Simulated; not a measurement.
Structure (in its standard cell), the input geometry of an electronic-structure calculation (not necessarily at equilibrium); the starting structure was generated, so it need not be a known form of this composition:

```cif
data_structure
_symmetry_space_group_name_H-M 'Im-3m'
_symmetry_Int_Tables_number 229
_cell_length_a 4.1878
_cell_length_b 4.1878
_cell_length_c 4.1878
_cell_angle_alpha 90.000
_cell_angle_beta 90.000
_cell_angle_gamma 90.000
_cell_volume 73.45
loop_
_atom_site_label
_atom_site_type_symbol
_atom_site_symmetry_multiplicity
_atom_site_Wyckoff_symbol
_atom_site_fract_x
_atom_site_fract_y
_atom_site_fract_z
_atom_site_occupancy
Nd1 Nd 2 a 0.00000 0.00000 0.00000 1
```

**What does the kinematic electron diffraction pattern along [210] look like at 120 kV (B = 0.8 Å²)?**

The spots form a centred rectangular net whose two shortest vectors correspond to d = 2.09 Å and 1.71 Å, 65.9° apart. They are 0 0 2 and 1 -2 1. The pattern has symmetry 2mm. The lattice centring (I) removes all reflections that break h + k + l = 2n.

Strongest reflections with d > 0.80 Å, one of each family (|F|² from tabulated Gaussian fits of the electron scattering factors, times a small damping for the curvature of the Ewald sphere):

| hkl | d (Å) | I (strongest = 100) |
| --- | --- | --- |
| 0 0 2 | 2.094 | 100 |
| 1 -2 1 | 1.710 | 66 |
| 1 -2 3 | 1.119 | 21 |
| 0 0 4 | 1.047 | 17 |
| 2 -4 0 | 0.936 | 11 |
| 2 -4 2 | 0.855 | 8 |

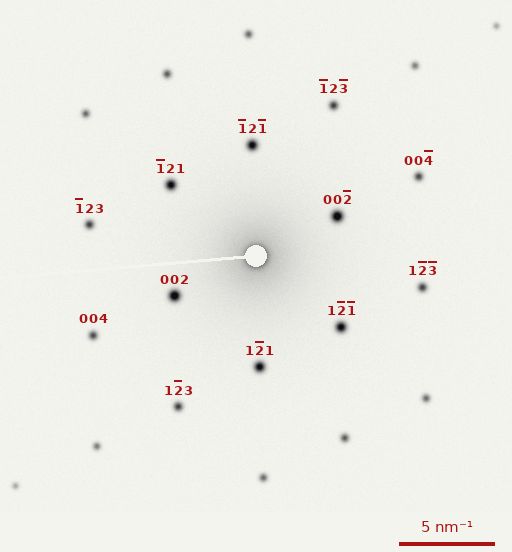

Calculated pattern, seen from the source side with [210] pointing towards the source.

Timing: the PBE single point behind this needed 35 s on 2 threads (processor not recorded). The program was a development build.
